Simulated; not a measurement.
**Run report: Ag$_{3}$F, single-point calculation**

- system: Ag$_{3}$F (Pm-3m, 4 atoms in the cell)
- method: DFT, PBE, plane waves, PAW

The structure was made by swapping elements on the sites of another compound; it need not be a known phase.

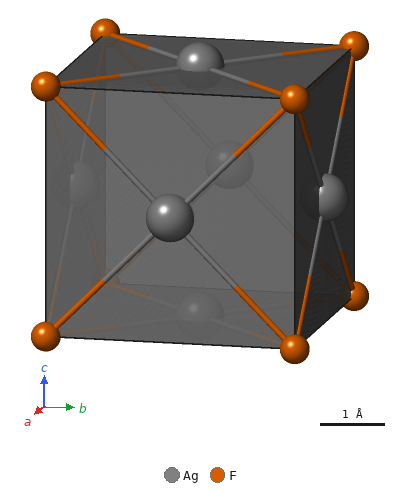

Figure 1. The input geometry (polyhedral view of the cell of the calculation, seen slightly off an axis; polyhedra are completed across the faces of the cell).

Input file:
```yaml
crystal:
  lattice:
    - [4.0522150246, 0.0, 0.0]
    - [0.0, 4.0522150246, 0.0]
    - [0.0, 0.0, 4.0522150246]
  atoms:
    - { symbol: Ag, position: [0.0, 0.5, 0.5] }
    - { symbol: Ag, position: [0.5, 0.0, 0.5] }
    - { symbol: Ag, position: [0.5, 0.5, 0.0] }
    - { symbol: F, position: [0.0, 0.0, 0.0] }
basis:
  ecutwfc: 420
kpoints:
  mp_grid: { grid: [12, 12, 12], kspacing: 0.3 }
hamiltonian:
  xc: pbe
scf:
  occupations: { method: gaussian, width: 0.1 }
  max_iter: 100
output:
  forces: true
  eigenvalues: true
  stress: true
```

Launch command:
```bash
dft run input.yaml --threads 1 --pin off --max-ram 2560MiB --backend cpu --events-out ev --progress --plain --runs-dir out
```

Log:
```
Error: invalid value for `kpoints.mp_grid.kspacing`: mutually exclusive with `grid` — set one or the other
```

What the run reported:

```json
{"quantity": "outcome", "value": "refused by the program"}
{"quantity": "space group (tolerance 0.01 Å)", "value": "Pm-3m (221)"}
{"quantity": "hardware", "value": "1 thread of Arm Neoverse V1, 112 GiB of memory available, shared host"}
```

What went wrong:

A setting was made wrong on purpose: a mesh with a zero or a mesh and a spacing (`kpoints.mp_grid.kspacing`). The program refused the input: “invalid value for `kpoints.mp_grid.kspacing`: mutually exclusive with `grid` — set one or the other”

Time and hardware: the run behind this (4 atoms in its input) lasted 0.07 s of wall time on one thread of Arm Neoverse V1. The machine was shared with other jobs. The program was a development build.
